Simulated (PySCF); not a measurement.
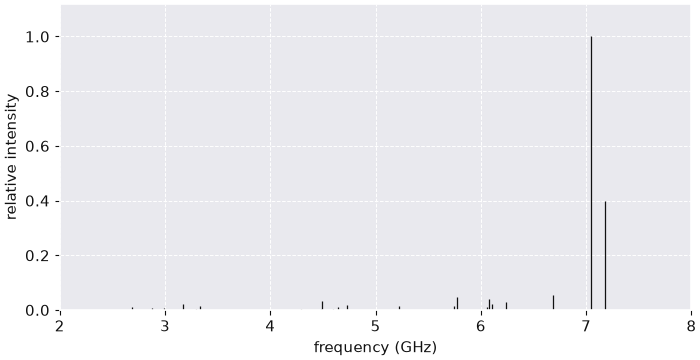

Simulated rotational absorption lines between 2 and 8 GHz at 5 K: rigid rotor with the equilibrium constants and dipole of one optimised conformer (PBE0-D3(BJ)/def2-SVP, PySCF), commonest isotopes; no centrifugal distortion, hyperfine structure, internal rotation or nuclear-spin weights; lines within 1 MHz of each other are summed.

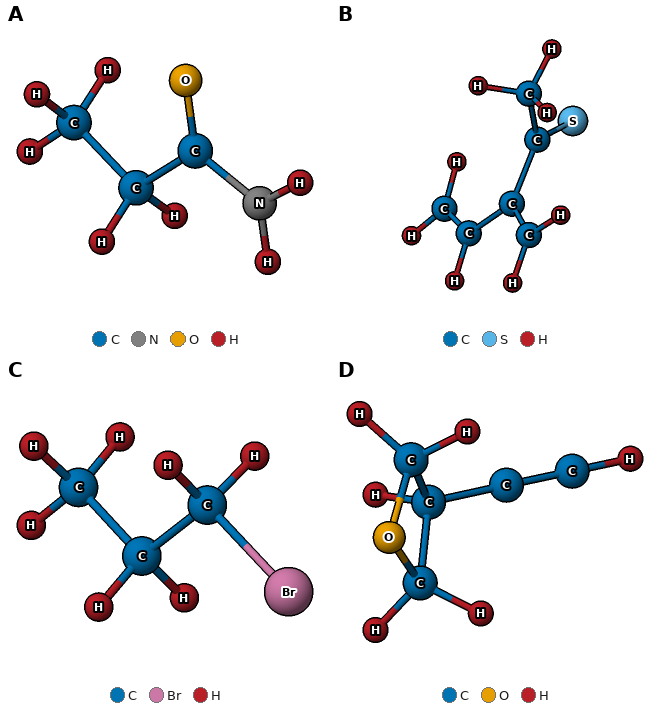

Question: Which molecule gives this spectrum? Choose among the lettered structures.

Answer: Structure A, C₃H₇NO (propanamide), SMILES CCC(N)=O. Rotational constants A, B, C = 9.911, 3.824, 2.864 GHz, |μa|, |μb|, |μc| = 1.03, 3.54, 0.02 D.

Note: coarse grid, loose stop and no frequency check, small forces are noise and the end may be a saddle.

Cost: 4 timed runs behind this (PBE0-D3(BJ)/def2-SVP geometry optimisation; inputs of 11 to 15 atoms) took 14 s to 2.1 min of wall time each, on one thread (processor not recorded).
